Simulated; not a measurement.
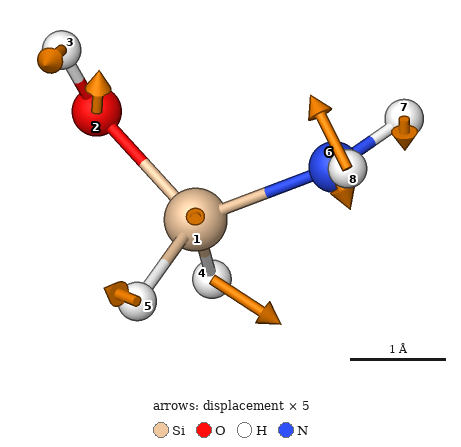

This is a relaxation of SiNH$_{5}$O. The starting structure is drawn; orange arrows show the displacements, magnified 5 times. The two geometries are superimposed by the best rigid fit.

Style: ball-and-stick. Shown at a tilt.

The run was meant to prepare an end point of a later path (reaction) calculation, from a guessed geometry; whether the relaxed structure still is that end point isn't judged here.

All numbers below come from RKS PBE/6-31G*.

Input file:
```yaml
crystal:
  periodic: [false, false, false]
  atoms:
    - { symbol: Si, position_ang: [0.272716, -0.132883, 0.037247] }
    - { symbol: O, position_ang: [0.481515, -0.047765, 1.695619] }
    - { symbol: H, position_ang: [-0.338041, 0.072239, 2.219524] }
    - { symbol: H, position_ang: [1.714072, -0.269588, -0.163368] }
    - { symbol: H, position_ang: [-0.366436, 1.087812, -0.568033] }
    - { symbol: "N", position_ang: [-0.675373, -1.427252, -0.602025] }
    - { symbol: H, position_ang: [-0.445074, -2.414585, -0.500313] }
    - { symbol: H, position_ang: [-1.60648, -1.278879, -0.98525] }
basis:
  gaussian: { orbitals: "6-31G*" }
hamiltonian:
  xc: pbe
relax:
  f_tol: 0.03
  max_steps: 50
output:
  orbitals: {}
```

Command:
```bash
dft run input.yaml --threads 1 --pin off --max-ram 2048MiB --backend cpu --events-out ev --progress --plain --runs-dir out
```

Q: Which element moves most?

A: Hydrogen: up to 0.18 Å, against 0.11 Å for oxygen.

Q: What did the optimiser do to the structure, and how much energy did it gain?

A: The energy falls by 2.61 kcal/mol in 8 accepted moves (9 points after the start). The largest force component goes from 0.8 to 0.024 eV/Å. The line search rejected the trial step at point 8 of the run, counted from 0. The forces were under the threshold at step 7 (counted from 0), but the run went on from there. The atom that moves furthest after the best rigid fit is H8 (0.18 Å). Largest moves by element: H 0.18 Å, O 0.11 Å, N 0.10 Å, Si 0.04 Å. Near-neighbour distances that change, for instance: Si1–H4 1.462 → 1.492 Å, Si1–O2 1.674 → 1.685 Å, Si1–N6 1.727 → 1.735 Å. Among the angles between lasting bonds that change: O2–Si1–H4 91.0° → 102.3°, H4–Si1–N6 114.9° → 108.1°, Si1–N6–H7 124.4° → 120.5°.

The PBE/6-31G* relaxation behind this (8 atoms in its input) needed 12 s (wall time) on one thread of Intel Xeon Platinum 8488C (Sapphire Rapids), with a peak memory of 0.15 GiB. The host was shared with other jobs. The program was a development build.
